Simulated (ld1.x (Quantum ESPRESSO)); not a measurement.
# Run report: Th, pseudopotential generation

- system: thorium (Th, Z = 90), core [Xe] 4f14 5d10, reference valence 5f0 6s2 6p6 6d2 7s1 7p0 (an ion of charge +1), valence charge 12.
- method: ultrasoft potential, LDA (PZ), scalar-relativistic, made with ld1.x (Quantum ESPRESSO) 7.5

### Results in brief

- outcome: generated, but the overlap operator is not positive, so unusable
- configuration tests: test run stopped at test 1 of 9 (negative rho)
- lowest eigenvalue of the overlap operator S in a Bessel basis (separate test): -0.26 (p channel); it is negative, so in a basis up to 400 Ry S is not positive definite
- density cutoff estimated by the generator: 487 Ry
- range over which the phases arctan(r u′/u) at the test radius agree within 0.05 rad (a looser test near the poles than one of phase shifts): s: up to about 1.9 Ry; d: up to about 3.7 Ry; f: over the whole range computed; p: not judged
- hardware: 1 CPU thread, shared host
- wall time: 1.7 s

### Notes

The p channel couldn't be tested for ghost states or cutoffs, since the overlap operator isn't positive definite there.

### The input
```
 &input
   title='Th', zed=90., rel=1, dft='PZ', iswitch=3,
   config='[Rn] 5f0 6d2 7s1 7p0',
   nld=4, rlderiv=3.90, eminld=-6.0, emaxld=5.0, deld=0.02
 /
 &inputp
   pseudotype=3, tm=.true., lloc=-1, rcloc=2.30,
   nlcc=.false.,
   which_augfun='PSQ', rmatch_augfun_nc=.true.,
   file_pseudopw='Th.UPF', file_wfcaegen='ae.wfc', file_wfcncgen='nc.wfc', file_beta='beta', file_chi='chi', file_wfcusgen='us.wfc'
 /
8
6S  1  0   2.00   0.00  2.45  3.05  0.0
7S  2  0   1.00   0.00  2.45  3.05  0.0
6P  2  1   6.00   0.00  2.85  3.60  0.0
7P  3  1   0.00   0.00  2.85  3.60  0.0
6D  3  2   2.00   0.00  2.75  3.05  0.0
6D  3  2   0.00   0.05  2.75  3.05  0.0
5F  4  3   0.00   0.00  1.10  1.45  0.0
5F  4  3   0.00  -0.35  1.10  1.45  0.0
 &test
   configts(1)='5f0 6s2 6p6 6d2 7s1 7p0'
 /
```

### Input of the test run
```
 &input
   title='Th', zed=90., rel=1, dft='PZ', iswitch=2,
   config='[Rn] 5f0 6d2 7s1 7p0'
 /
 &test
   file_pseudo='Th.UPF', nconf=10,
   configts(1)='5f0 6s2 6p6 6d2 7s1 7p0',
   configts(2)='5f0 6s2 6p6 6d2 7s2 7p0',
   configts(3)='5f0 6s2 6p6 6d2 7s0 7p0',
   configts(4)='5f0 6s2 6p6 6d1 7s0 7p0',
   configts(5)='5f0 6s2 6p6 6d1 7s2 7p0',
   configts(6)='5f1 6s2 6p6 6d2 7s0 7p0',
   configts(7)='5f0 6s2 6p6 6d2 7s1.5 7p0',
   configts(8)='5f1 6s2 6p6 6d1 7s1 7p0',
   configts(9)='5f0 6s2 6p6 6d2 7s1 7p0', lsdts(9)=1,
   configts(10)='5f0 6s2 6p6 6d2 7s2 7p0', lsdts(10)=1
 /
```

Run as:
```bash
ld1.x < Th.in > Th.out
```

### Log
```
     Program LD1 v.7.5
     --------------------------- All-electron run ----------------------------

     Th
     scalar relativistic calculation

     atomic number is 90.00
     dft =PZ   lsd =0 sic =0 latt =0  beta=0.20 tr2=1.0E-14
     Exchange-correlation= PZ
                           (   1   1   0   0   0   0   0)
     mesh =1289 r(mesh) =  99.50325 a.u. xmin = -7.00 dx = 0.01250
     1 Ry =  13.60569312 eV, c = 137.03599908

     n l     nl                  e(Ry)          e(Ha)          e(eV)
     1 0     1S 1( 2.00)     -8083.9350     -4041.9675   -109987.5383
     2 0     2S 1( 2.00)     -1499.4899      -749.7450    -20401.6000
     2 1     2P 1( 6.00)     -1254.7869      -627.3934    -17072.2455
     3 0     3S 1( 2.00)      -376.1332      -188.0666     -5117.5528
     3 1     3P 1( 6.00)      -307.8554      -153.9277     -4188.5862
     4 0     4S 1( 2.00)       -94.8433       -47.4216     -1290.4086
     4 1     4P 1( 6.00)       -72.5266       -36.2633      -986.7745
     3 2     3D 1(10.00)      -246.6878      -123.3439     -3356.3582
     5 0     5S 1( 2.00)       -21.2754       -10.6377      -289.4668
     5 1     5P 1( 6.00)       -14.4534        -7.2267      -196.6491
     4 2     4D 1(10.00)       -49.4300       -24.7150      -672.5294
     6 0     6S 1( 2.00)        -3.8393        -1.9196       -52.2360
     5 2     5D 1(10.00)        -7.1341        -3.5671       -97.0647
     4 3     4F 1(14.00)       -24.6840       -12.3420      -335.8424
     6 1     6P 1( 6.00)        -2.1696        -1.0848       -29.5188
     5 3     5F 1( 0.00)        -0.7369        -0.3685       -10.0261
     6 2     6D 1( 2.00)        -0.6493        -0.3247        -8.8346
     7 0     7S 1( 1.00)        -0.7142        -0.3571        -9.7170
     7 1     7P 1( 0.00)        -0.4151        -0.2076        -5.6483

     final scf error:  6.1E-15 reached in  42 iterations

     Etot =  -52868.009188 Ry,  -26434.004594 Ha, -719305.909037 eV

     Ekin =   61681.011757 Ry,   30840.505878 Ha,  839212.917478 eV
     Encl = -133375.758614 Ry,  -66687.879307 Ha,-1814669.641754 eV
     Eh   =   19706.811457 Ry,    9853.405728 Ha,  268124.829114 eV
     Exc  =    -880.073787 Ry,    -440.036894 Ha,  -11974.013875 eV

     normalization and overlap integrals

     s(1S/1S) =  1.000000  <r> =   0.0141  <r2> =    0.0003  r(max) =   0.0084
     s(2S/2S) =  1.000000  <r> =   0.0592  <r2> =    0.0042  r(max) =   0.0498
     s(2P/2P) =  1.000000  <r> =   0.0549  <r2> =    0.0037  r(max) =   0.0423
     s(3S/3S) =  1.000000  <r> =   0.1528  <r2> =    0.0267  r(max) =   0.1405
     s(3P/3P) =  1.000000  <r> =   0.1566  <r2> =    0.0285  r(max) =   0.1441
     s(4S/4S) =  1.000000  <r> =   0.3318  <r2> =    0.1242  r(max) =   0.3167
     s(4P/4P) =  1.000000  <r> =   0.3567  <r2> =    0.1445  r(max) =   0.3371
     s(3D/3D) =  1.000000  <r> =   0.1422  <r2> =    0.0236  r(max) =   0.1165
     s(5S/5S) =  1.000000  <r> =   0.6967  <r2> =    0.5425  r(max) =   0.6621
     s(5P/5P) =  1.000000  <r> =   0.7847  <r2> =    0.6911  r(max) =   0.7318
     s(4D/4D) =  1.000000  <r> =   0.3709  <r2> =    0.1583  r(max) =   0.3371
     s(6S/6S) =  1.000000  <r> =   1.5306  <r2> =    2.6146  r(max) =   1.4017
     s(5D/5D) =  1.000000  <r> =   0.9290  <r2> =    0.9802  r(max) =   0.8396
     s(4F/4F) =  1.000000  <r> =   0.3703  <r2> =    0.1610  r(max) =   0.2975
     s(6P/6P) =  1.000000  <r> =   1.8711  <r2> =    3.9326  r(max) =   1.6698
     s(5F/5F) =  1.000000  <r> =   1.5736  <r2> =    3.0623  r(max) =   1.1476
     s(6D/6D) =  1.000000  <r> =   2.9237  <r2> =    9.8534  r(max) =   2.3993
     s(7S/7S) =  1.000000  <r> =   3.7616  <r2> =   15.7897  r(max) =   3.3625
     s(7P/7P) =  1.000000  <r> =   4.9163  <r2> =   27.0067  r(max) =   4.3719

     ------------------------ End of All-electron run ------------------------

     --------------------- Generating US pseudopotential ---------------------

      Generating local potential from pseudized AE potential:
      Matching radius rcloc =   2.3000

      Local pseudo, rcloc= 2.282 Estimated cut-off energy=     4.67 Ry
      Wfc-us  6S rcutus= 3.081  Estimated cut-off energy=     6.26 Ry
      Wfc-us  7S rcutus= 3.081  Estimated cut-off energy=    12.76 Ry
      Wfc-us  6P rcutus= 3.579  Estimated cut-off energy=     7.00 Ry
      Wfc-us  7P rcutus= 3.579  Estimated cut-off energy=    13.14 Ry
      Wfc-us  6D rcutus= 3.081  Estimated cut-off energy=    12.10 Ry
      Wfc-us  6D rcutus= 3.081  Estimated cut-off energy=    15.29 Ry
      Wfc-us  5F rcutus= 1.455  Estimated cut-off energy=    73.21 Ry
      Wfc-us  5F rcutus= 1.455  Estimated cut-off energy=    74.35 Ry

     Q pseudized with Bessel functions
     Expected ecutrho=     486.7373 due to l1=  3   l2=  3

     ------------------- End of pseudopotential generation -------------------

     --------------------------- All-electron run ----------------------------

     Th
     scalar relativistic calculation

     atomic number is 90.00
     dft =PZ   lsd =0 sic =0 latt =0  beta=0.20 tr2=1.0E-14
     Exchange-correlation= PZ
                           (   1   1   0   0   0   0   0)
     mesh =1289 r(mesh) =  99.50325 a.u. xmin = -7.00 dx = 0.01250
     1 Ry =  13.60569312 eV, c = 137.03599908

     n l     nl                  e(Ry)          e(Ha)          e(eV)
     1 0     1S 1( 2.00)     -8083.9350     -4041.9675   -109987.5383
     2 0     2S 1( 2.00)     -1499.4899      -749.7450    -20401.6000
     2 1     2P 1( 6.00)     -1254.7869      -627.3934    -17072.2455
     3 0     3S 1( 2.00)      -376.1332      -188.0666     -5117.5528
     3 1     3P 1( 6.00)      -307.8554      -153.9277     -4188.5862
     4 0     4S 1( 2.00)       -94.8433       -47.4216     -1290.4086
     4 1     4P 1( 6.00)       -72.5266       -36.2633      -986.7745
     3 2     3D 1(10.00)      -246.6878      -123.3439     -3356.3582
     5 0     5S 1( 2.00)       -21.2754       -10.6377      -289.4668
     5 1     5P 1( 6.00)       -14.4534        -7.2267      -196.6491
     4 2     4D 1(10.00)       -49.4300       -24.7150      -672.5294
     6 0     6S 1( 2.00)        -3.8393        -1.9196       -52.2360
     5 2     5D 1(10.00)        -7.1341        -3.5671       -97.0647
     4 3     4F 1(14.00)       -24.6840       -12.3420      -335.8424
     6 1     6P 1( 6.00)        -2.1696        -1.0848       -29.5188
     5 3     5F 1( 0.00)        -0.7369        -0.3685       -10.0261
     6 2     6D 1( 2.00)        -0.6493        -0.3247        -8.8346
     7 0     7S 1( 1.00)        -0.7142        -0.3571        -9.7170
     7 1     7P 1( 0.00)        -0.4151        -0.2076        -5.6483

     final scf error:  6.1E-15 reached in  42 iterations

     Etot =  -52868.009188 Ry,  -26434.004594 Ha, -719305.909037 eV

     Ekin =   61681.011757 Ry,   30840.505878 Ha,  839212.917478 eV
     Encl = -133375.758614 Ry,  -66687.879307 Ha,-1814669.641754 eV
     Eh   =   19706.811457 Ry,    9853.405728 Ha,  268124.829114 eV
     Exc  =    -880.073787 Ry,    -440.036894 Ha,  -11974.013875 eV

     normalization and overlap integrals

     s(1S/1S) =  1.000000  <r> =   0.0141  <r2> =    0.0003  r(max) =   0.0084
     s(2S/2S) =  1.000000  <r> =   0.0592  <r2> =    0.0042  r(max) =   0.0498
     s(2P/2P) =  1.000000  <r> =   0.0549  <r2> =    0.0037  r(max) =   0.0423
     s(3S/3S) =  1.000000  <r> =   0.1528  <r2> =    0.0267  r(max) =   0.1405
     s(3P/3P) =  1.000000  <r> =   0.1566  <r2> =    0.0285  r(max) =   0.1441
     s(4S/4S) =  1.000000  <r> =   0.3318  <r2> =    0.1242  r(max) =   0.3167
     s(4P/4P) =  1.000000  <r> =   0.3567  <r2> =    0.1445  r(max) =   0.3371
     s(3D/3D) =  1.000000  <r> =   0.1422  <r2> =    0.0236  r(max) =   0.1165
     s(5S/5S) =  1.000000  <r> =   0.6967  <r2> =    0.5425  r(max) =   0.6621
     s(5P/5P) =  1.000000  <r> =   0.7847  <r2> =    0.6911  r(max) =   0.7318
     s(4D/4D) =  1.000000  <r> =   0.3709  <r2> =    0.1583  r(max) =   0.3371
     s(6S/6S) =  1.000000  <r> =   1.5306  <r2> =    2.6146  r(max) =   1.4017
     s(5D/5D) =  1.000000  <r> =   0.9290  <r2> =    0.9802  r(max) =   0.8396
     s(4F/4F) =  1.000000  <r> =   0.3703  <r2> =    0.1610  r(max) =   0.2975
     s(6P/6P) =  1.000000  <r> =   1.8711  <r2> =    3.9326  r(max) =   1.6698
     s(5F/5F) =  1.000000  <r> =   1.5736  <r2> =    3.0623  r(max) =   1.1476
     s(6D/6D) =  1.000000  <r> =   2.9237  <r2> =    9.8534  r(max) =   2.3993
     s(7S/7S) =  1.000000  <r> =   3.7616  <r2> =   15.7897  r(max) =   3.3625
     s(7P/7P) =  1.000000  <r> =   4.9163  <r2> =   27.0067  r(max) =   4.3719

     ------------------------ End of All-electron run ------------------------

     Computing logarithmic derivative in   3.88242
     Computing logarithmic derivative in   3.88242
     Computing the partial wave expansion
     R is outside the sphere for l=    0 j= 0.00
     R is outside the sphere for l=    0 j= 0.00
     R is outside the sphere for l=    1 j= 0.00
     R is outside the sphere for l=    1 j= 0.00
     R is outside the sphere for l=    2 j= 0.00
     R is outside the sphere for l=    2 j= 0.00
     R is outside the sphere for l=    3 j= 0.00
     R is outside the sphere for l=    3 j= 0.00

     ---------------------- Testing the pseudopotential ----------------------

     Th
     scalar relativistic calculation

     atomic number is 90.00   valence charge is 12.00
     dft =PZ   lsd =0 sic =0 latt =0  beta=0.20 tr2=1.0E-14
     mesh =1289 r(mesh) =  99.50325 xmin = -7.00 dx = 0.01250

     n l     nl             e AE (Ry)        e PS (Ry)    De AE-PS (Ry)
     4 3     5F   1( 0.00)       -0.73691       -0.73690       -0.00001
     1 0     6S   1( 2.00)       -3.83927       -3.83926       -0.00001
     2 1     6P   1( 6.00)       -2.16959       -2.16958       -0.00001
     3 2     6D   1( 2.00)       -0.64933       -0.64932       -0.00001
     2 0     7S   1( 1.00)       -0.71419       -0.71419       -0.00000
     3 1     7P   1( 0.00)       -0.41514       -0.41514       -0.00000

     eps = 2.4E-15  iter =  6

     Etot =  -52868.009188 Ry,  -26434.004594 Ha, -719305.909037 eV
     Etotps =   -72.341249 Ry,     -36.170625 Ha,    -984.252836 eV

     Ekin =      11.956311 Ry,       5.978156 Ha,     162.673902 eV
     Encl =    -143.003827 Ry,     -71.501913 Ha,   -1945.666185 eV
     Ehrt =      52.173376 Ry,      26.086688 Ha,     709.854937 eV
     Ecxc =      -8.286790 Ry,      -4.143395 Ha,    -112.747518 eV
     Epseu=      14.819681 Ry,       7.409840 Ha,     201.632028 eV

     ---------------------- End of pseudopotential test ----------------------
```

### Output of the test run (extracts)
```
     ---------------------- Testing the pseudopotential ----------------------

     Th
     scalar relativistic calculation

     atomic number is 90.00   valence charge is 12.00
     dft =PZ   lsd =0 sic =0 latt =0  beta=0.20 tr2=1.0E-14
     mesh =1289 r(mesh) =  99.50325 xmin = -7.00 dx = 0.01250

     n l     nl             e AE (Ry)        e PS (Ry)    De AE-PS (Ry)
     4 3     5F   1( 0.00)       -0.73691       -0.73690       -0.00001
     1 0     6S   1( 2.00)       -3.83927       -3.83926       -0.00001
     2 1     6P   1( 6.00)       -2.16959       -2.16958       -0.00001
     3 2     6D   1( 2.00)       -0.64933       -0.64932       -0.00001
     2 0     7S   1( 1.00)       -0.71419       -0.71419       -0.00000
     3 1     7P   1( 0.00)       -0.41514       -0.41514       -0.00000

     eps = 2.4E-15  iter =  6

     Etot =  -52868.009188 Ry,  -26434.004594 Ha, -719305.909038 eV
     Etotps =   -72.341249 Ry,     -36.170625 Ha,    -984.252835 eV

     Ekin =      11.956311 Ry,       5.978156 Ha,     162.673902 eV
     Encl =    -143.003827 Ry,     -71.501913 Ha,   -1945.666185 eV
     Ehrt =      52.173376 Ry,      26.086688 Ha,     709.854937 eV
     Ecxc =      -8.286790 Ry,      -4.143395 Ha,    -112.747518 eV
     Epseu=      14.819681 Ry,       7.409840 Ha,     201.632028 eV

     ---------------------- End of pseudopotential test ----------------------
```

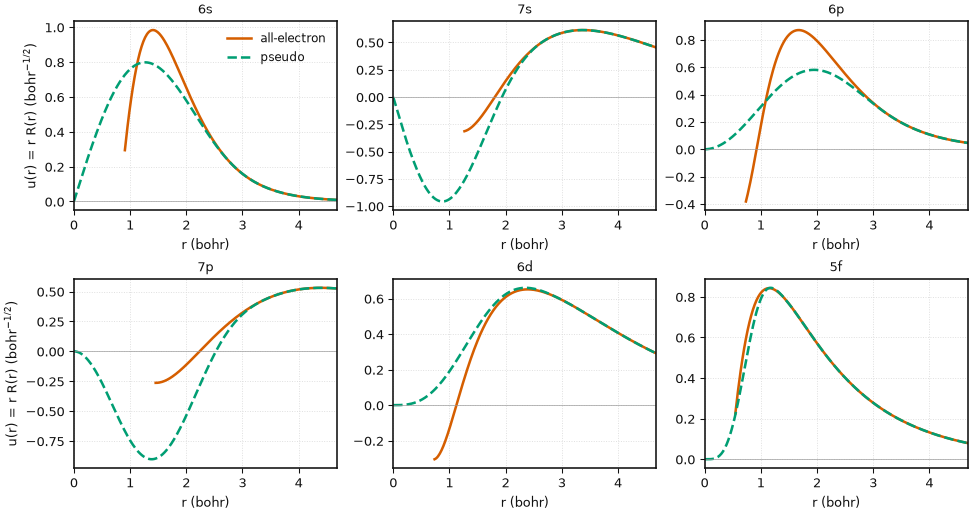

All-electron valence functions (solid) with their pseudo partners (dashed). The innermost oscillations of some all-electron curves aren't drawn. Reference configuration 5f0 6s2 6p6 6d2 7s1 7p0.

- Matching radii: 6s at 3.05 bohr; 7s at 3.05 bohr; 6p at 3.60 bohr; 7p at 3.60 bohr; 6d at 3.05 bohr; 5f at 1.45 bohr. The curves merge smoothly, so the plot gives these only roughly.
- Nodes of the pseudo-waves: 6s has no node; 7s has a node at about 1.9 bohr; 6p has no node; 7p has a node at about 2.5 bohr; 6d has no node; 5f has no node. A node in 7s and 7p is allowed, since a lower shell of the same l is also in the valence. The potential isn't sound: its overlap operator has a negative eigenvalue, -0.26. The p channel couldn't be tested for ghost states or cutoffs, since the overlap operator isn't positive definite there.

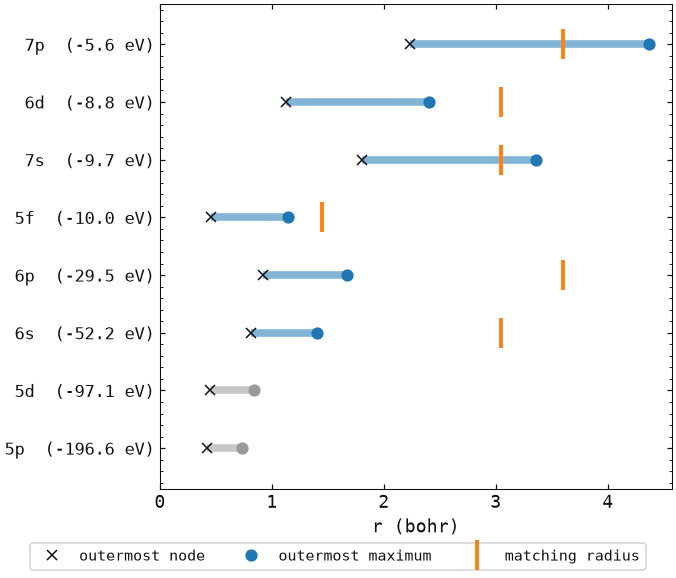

Outer shells of the all-electron reference atom: each bar runs from the outermost node (or the nucleus) to the outermost maximum of u(r); the tick is the radius chosen for the pseudo-wave. Shells without a tick have no pseudo-wave of their own. Levels, nodes and maxima are from ld1.x, scalar-relativistic.

- Radii against the shells: 6s: 3.05 bohr, outside the maximum; 6p: 3.60 bohr, outside the maximum; 5f: 1.45 bohr, outside the maximum; 7s: 3.05 bohr, between node and maximum; 6d: 3.05 bohr, outside the maximum; 7p: 3.60 bohr, between node and maximum.
